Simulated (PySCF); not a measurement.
# C5H6: the cost of one run

Method: levels as typed in each script, gas phase, geometry from GFN2-xTB; program: PySCF 2.14.0.

### 1 The system as given

SMILES `C=C=C=CC`, 11 atoms, charge 0, spin multiplicity 1.

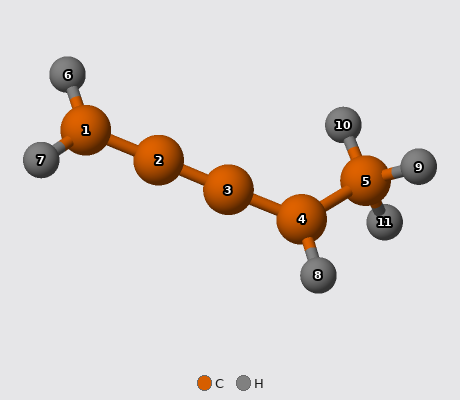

The geometry (carbon orange, hydrogen grey); atoms are numbered from 1 in the order of the file.

As a file:

```mol
C5H6
  3D, bonds by distance, orders not assigned

 11 10  0  0  0  0  0  0  0  0999 V2000
   -2.5865    0.2240    0.0001 C   0  0
   -1.3057   -0.0400   -0.0001 C   0  0
   -0.0769   -0.3111   -0.0001 C   0  0
    1.2088   -0.5686   -0.0001 C   0  0
    2.2727    0.4802   -0.0001 C   0  0
   -2.9523    1.2384   -0.0002 H   0  0
   -3.3249   -0.5621    0.0007 H   0  0
    1.5503   -1.5973    0.0001 H   0  0
    2.9067    0.3687    0.8811 H   0  0
    1.8384    1.4768   -0.0004 H   0  0
    2.9074    0.3684   -0.8791 H   0  0
  1  2  8  0
  2  3  8  0
  3  4  8  0
  4  5  8  0
  1  6  8  0
  1  7  8  0
  4  8  8  0
  5  9  8  0
  5 10  8  0
  5 11  8  0
M  END
```

### 2 Stretching a bond (def2-svp)

File input.py:

```python
import numpy as np
from pyscf import gto, scf, mcscf

mol = gto.M(atom='''
C     -2.58649     0.22396     0.00006
C     -1.30571    -0.04000    -0.00006
C     -0.07692    -0.31109    -0.00013
C      1.20877    -0.56858    -0.00011
C      2.27275     0.48020    -0.00014
H     -2.95234     1.23844    -0.00017
H     -3.32493    -0.56208     0.00066
H      1.55035    -1.59726     0.00013
H      2.90672     0.36873     0.88112
H      1.83842     1.47681    -0.00036
H      2.90739     0.36842    -0.87912
''', basis='def2-svp', charge=0, spin=0, verbose=4)
# stretch the bond between atoms 2 and 3, from long to short, fragments rigid
a, b, move = 1, 2, [2, 3, 4, 7, 8, 9, 10]
xyz = mol.atom_coords(unit='Angstrom')
u = xyz[b] - xyz[a]
r0 = np.linalg.norm(u)
rows, last, dm_u = [], None, None
for r in [3.75, 2.94, 2.41, 2.07, 1.81, 1.61, 1.47, 1.34, 1.23]:
    new = xyz.copy()
    new[move] += u / r0 * (r - r0)
    m = mol.set_geom_(new, unit='Angstrom', inplace=False)
    rhf = scf.RHF(m).density_fit(auxbasis='def2-universal-jkfit').run()
    uhf = scf.UHF(m).density_fit(auxbasis='def2-universal-jkfit').newton()
    if dm_u is None:
        c = rhf.mo_coeff
        h = m.nelectron // 2 - 1
        ca, cb = c.copy(), c.copy()
        ca[:, h], cb[:, h] = (c[:, h] + c[:, h + 1]) / 2**.5, (c[:, h] - c[:, h + 1]) / 2**.5
        dm_u = np.array([x[:, :h + 1] @ x[:, :h + 1].T for x in (ca, cb)])
    uhf.kernel(dm0=dm_u)
    for _ in range(3):
        c, _, stable, _ = uhf.stability(return_status=True)
        if stable:
            break
        uhf.kernel(c, uhf.mo_occ)
    dm_u = uhf.make_rdm1()
    mc = mcscf.CASSCF(rhf, 4, 4)
    mc.natorb = True
    mc.fix_spin_(ss=0)
    guess = mcscf.addons.make_natural_orbitals(uhf)[1] if last is None else mcscf.project_init_guess(mc, last.mo_coeff, last.mol)
    mc.kernel(guess)
    last = mc
    act = slice(mc.ncore, mc.ncore + mc.ncas)
    print('r %.3f  RHF %.6f  UHF %.6f  <S^2> %.3f  CASSCF %.6f  occupations' % (r, rhf.e_tot, uhf.e_tot, uhf.spin_square()[0], mc.e_tot), mc.mo_occ[act].round(4))
    rows.append((new, rhf.e_tot, uhf.e_tot, uhf.spin_square()[0], mc.e_tot, mc.mo_occ[act], mc.mo_coeff[:, act], dm_u[0] - dm_u[1], rhf.converged and uhf.converged and mc.converged))
    np.savez('result.npz', **{k: [row[i] for row in rows] for i, k in enumerate('xyz rhf uhf s2 cas occ c spin ok'.split())})
```

The run is started by

```bash
OMP_NUM_THREADS=1 python input.py
```

Q: Estimate wall time and peak memory on 1 thread of Arm Neoverse V1, shared host.

About 9.1 min, with a peak of 0.26 GiB.
